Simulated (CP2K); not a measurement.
**Si2NH6F (SMILES F[SiH2]N[SiH3]) at PM6**

What is the energy change on altering one bond length of Si2NH6F at PM6? 

The results are computed with CP2K 2026.2.

7 further runs of the same task are left out: 3 that didn't finish, 4 set aside as unsound or not needed.

### Step 1. The molecule

Si2NH6F has 10 atoms, charge 0, and is taken as a singlet. As SMILES, `F[SiH2]N[SiH3]`. The shape is that of a PBE0-D4/def2-TZVP optimisation. This is one conformer, not always the lowest.

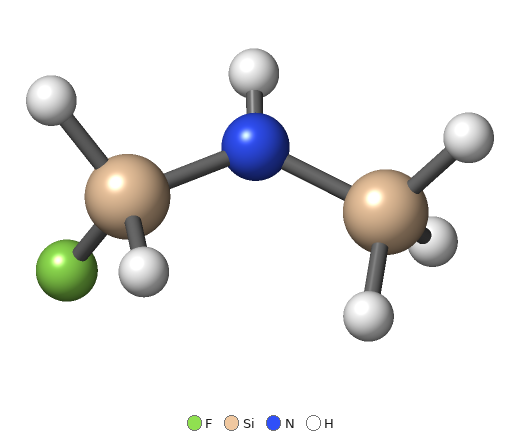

Viewed from a chosen angle; fluorine green, silicon light orange, nitrogen blue, hydrogen white.

### Step 2. The energy at PM6

Contents of molecule.inp:

```
&GLOBAL
  PROJECT molecule
  RUN_TYPE ENERGY
  PRINT_LEVEL MEDIUM
&END
&FORCE_EVAL
  METHOD Quickstep
  &DFT
    &QS
      METHOD PM6
      EPS_DEFAULT 1.0E-10
      &SE
        &COULOMB
          CUTOFF [angstrom] 50
          RC_RANGE [angstrom] 0
        &END
        &EXCHANGE
          CUTOFF [angstrom] 50
          RC_RANGE [angstrom] 0
        &END
      &END
    &END
    &POISSON
      PERIODIC NONE
      POISSON_SOLVER ANALYTIC
    &END
    &SCF
      SCF_GUESS ATOMIC
      EPS_SCF 1.0E-07
      MAX_SCF 100
      &DIAGONALIZATION
        ALGORITHM STANDARD
      &END
      &MIXING
        METHOD DIRECT_P_MIXING
        ALPHA 0.4
      &END
    &END
    &PRINT
      &MOMENTS
        PERIODIC F
        REFERENCE COM
        MAX_MOMENT 1
      &END
      &MO ON
        ENERGIES T
        OCCUPATION_NUMBERS T
        NDIGITS 6
        &EACH
          QS_SCF 0
        &END
        ADD_LAST NUMERIC
      &END
      &HIRSHFELD OFF
      &END
    &END
  &END
  &SUBSYS
    &CELL
      ABC 13 14.8 13.6
      PERIODIC NONE
    &END
    &COORD
      F      5.023500     8.545600     5.015850
      Si     6.210000     8.853100     6.046650
      N      7.099800     7.456500     6.456650
      Si     6.779800     6.315200     7.721250
      H      7.102200     9.818500     5.365850
      H      5.574900     9.390700     7.268450
      H      7.849300     7.215100     5.822550
      H      7.976500     6.129200     8.584150
      H      6.398700     4.981500     7.184550
      H      5.660600     6.868000     8.522850
    &END
  &END
&END
```

The run is started by

```
$ OMP_NUM_THREADS=1 cp2k.psmp -i molecule.inp -o molecule.out
```

The log of the run, shortened:

```text
CP2K| version string:                                       CP2K version 2026.2
[...]
 GLOBAL| Method name                                                        CP2K
[...]
 GLOBAL| Run type                                                         ENERGY
[...]
                             - Atoms:                                         10
[...]
                             - Spherical basis functions:                     32
[...]
 Number of electrons:                                                         26
[...]
     1 P_Mix/Diag. 0.40E+00    0.0     0.68190450       -26.7829583982 -2.68E+01
[...]
    19 DIIS/Diag.  0.23E-07    0.0     0.00000004       -32.3903312313 -7.11E-15
  *** SCF run converged in    19 steps ***
  Core-core repulsion energy [eV]:                           1374.22502278480192
  Core Hamiltonian energy [eV]:                             -1434.47410600954845
  Two-electron integral energy [eV]:                        -1642.27330629966332
  Electronic energy [eV]:                                   -2255.61075915938000
  Total energy [eV]:                                         -881.38573637457830
  Atomic reference energy [eV]:                               876.12321080764877
  Heat of formation [kcal/mol]:                              -121.35673216784120
[...]
 SE_DIPOLE| Moment [Debye]         -1.93007938       0.44675102      -0.27050267
 SE_DIPOLE| Derivative [a.u.]       0.00000000       0.00000000       0.00000000
 ENERGY| Total FORCE_EVAL ( QS ) energy [hartree]            -32.390331231251132
[...]
```

Run time: 0.28 s. Hardware: 1 thread of Arm Neoverse V1, shared host.

### Step 3. The distorted shape, same level

Contents of qs.inp:

```
&GLOBAL
    PROJECT_NAME qs
    RUN_TYPE ENERGY
    PRINT_LEVEL MEDIUM
&END
&FORCE_EVAL
    METHOD QUICKSTEP
    &DFT
        &QS
            METHOD PM6
            EPS_DEFAULT 1.0E-10
            &SE
                &COULOMB
                    CUTOFF [angstrom] 50
                    RC_RANGE [angstrom] 0
                &END
                &EXCHANGE
                    CUTOFF [angstrom] 50
                    RC_RANGE [angstrom] 0
                &END
            &END
        &END
        &POISSON
            PERIODIC NONE
            POISSON_SOLVER ANALYTIC
        &END
        &SCF
            SCF_GUESS ATOMIC
            EPS_SCF 1.0E-07
            MAX_SCF 100
            &DIAGONALIZATION
                ALGORITHM STANDARD
            &END
            &MIXING
                METHOD DIRECT_P_MIXING
                ALPHA 0.4
            &END
        &END
        &PRINT
            &MOMENTS
                PERIODIC F
                REFERENCE COM
                MAX_MOMENT 1
            &END
            &MO ON
                ENERGIES T
                OCCUPATION_NUMBERS T
                NDIGITS 6
                &EACH
                    QS_SCF 0
                &END
                ADD_LAST NUMERIC
            &END
            &HIRSHFELD OFF
            &END
        &END
    &END
    &SUBSYS
        &CELL
            ABC 13.7 14.8 14.5
            PERIODIC NONE
        &END
        &COORD
            F      5.726473     8.545600     5.015538
            Si     6.912974     8.853100     6.046338
            N      7.802774     7.456500     6.456338
            Si     7.482773     6.315200     7.720938
            H      7.805174     9.818500     5.365538
            H      6.277873     9.390700     7.268138
            H      8.552274     7.215100     5.822238
            H      8.679474     6.129200     8.583838
            H      7.101673     4.981500     7.184238
            H      5.020526     7.531364     9.484462
        &END
    &END
&END
```

The run is started by

```
$ OMP_NUM_THREADS=1 cp2k.psmp -i qs.inp -o qs.out
```

The log of the run, shortened:

```text
CP2K| version string:                                       CP2K version 2026.2
[...]
 GLOBAL| Method name                                                        CP2K
[...]
 GLOBAL| Run type                                                         ENERGY
[...]
 GENERATE| WARNING:: No connections detected for Hydrogen - Atom Nr:        10 !
 GENERATE|  Preliminary Number of Bonds generated:                             0
 GENERATE|  Achieved consistency in connectivity generation.
[...]
                             - Atoms:                                         10
[...]
                             - Spherical basis functions:                     32
[...]
 Number of electrons:                                                         26
[...]
     1 P_Mix/Diag. 0.40E+00    0.0     0.84439769       -26.8956758885 -2.69E+01
[...]
    24 DIIS/Diag.  0.42E-07    0.0     0.00000009       -32.1748210793 -4.97E-14
  *** SCF run converged in    24 steps ***
  Core-core repulsion energy [eV]:                           1341.22056723079686
  Core Hamiltonian energy [eV]:                             -1427.99833763305583
  Two-electron integral energy [eV]:                        -1577.48727300626001
  Electronic energy [eV]:                                   -2216.74197413618595
  Total energy [eV]:                                         -875.52140690538897
  Atomic reference energy [eV]:                               876.12321080764877
  Heat of formation [kcal/mol]:                                13.87792877302928
[...]
 SE_DIPOLE| Moment [Debye]         -1.61558329       0.45682169      -0.64557142
 SE_DIPOLE| Derivative [a.u.]       0.00000000       0.00000000       0.00000000
 ENERGY| Total FORCE_EVAL ( QS ) energy [hartree]            -32.174821079319763
[...]
```

It took 0.28 s on 1 thread of Arm Neoverse V1, shared host.

### Step 4. Outcome

At PM6:

| quantity | value |
| --- | --- |
| first shape: total energy | -32.39033 Eh |
| first shape: dipole moment | 2.00 D |
| first shape: HOMO energy | -10.61 eV |
| first shape: heat of formation | -121.4 kcal/mol |
| distorted shape: total energy | -32.17482 Eh |
| distorted shape: dipole moment | 1.80 D |
| distorted shape: HOMO energy | -6.91 eV |
| distorted shape: heat of formation | 13.9 kcal/mol |
| energy change with the Si4–H10 bond stretched from 1.483 to 3.264 Å | 5.864 eV |

In words: One bond (distorted shape) is far stretched, which a spin-restricted single reference describes badly. With the Si4–H10 bond stretched from 1.483 to 3.264 Å the energy rises by 5.86 eV (135 kcal/mol). The first shape isn't relaxed at this level, so the change isn't measured from a minimum. A restricted reference can't describe the breaking bond well at this length.
